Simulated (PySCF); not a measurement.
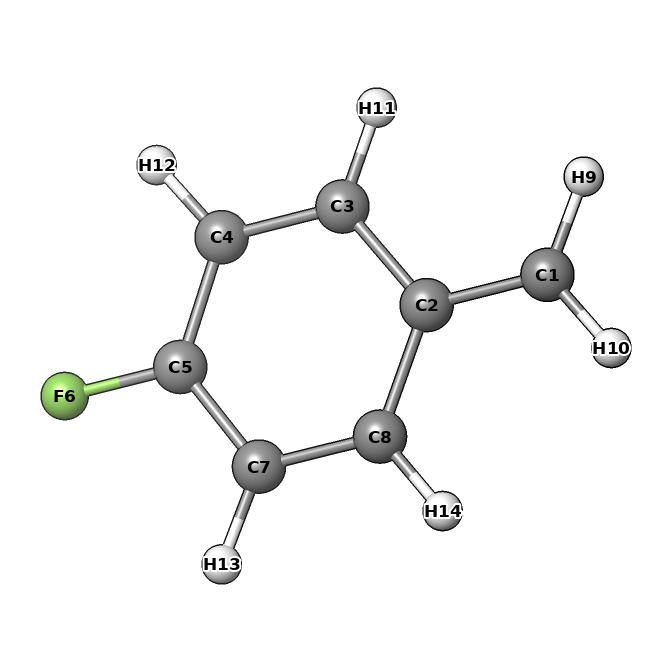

Atoms carry their numbers in the input. The species has charge +1 and is a spin singlet. The geometry was computed by an optimisation with GFN2-xTB. No frequency run is at hand to confirm it as a minimum.

Give these bond angles: C2–C1–H9, C1–C2–C3, C3–C2–C8, C4–C5–C7, C4–C5–F6, C3–C4–C5, C5–C4–H12, C3–C4–H12, C2–C3–C4, C2–C3–H11, C4–C3–H11.

```tsv
angle	degrees
C2–C1–H9	121.6
C1–C2–C3	120.9
C3–C2–C8	118.3
C4–C5–C7	122.5
C4–C5–F6	118.8
C3–C4–C5	118.9
C5–C4–H12	119.0
C3–C4–H12	122.1
C2–C3–C4	120.7
C2–C3–H11	118.8
C4–C3–H11	120.5
```

The TDDFT wB97X-D/def2-SVPD run behind this (14 atoms in its input) took 58 s on one thread (processor not recorded).
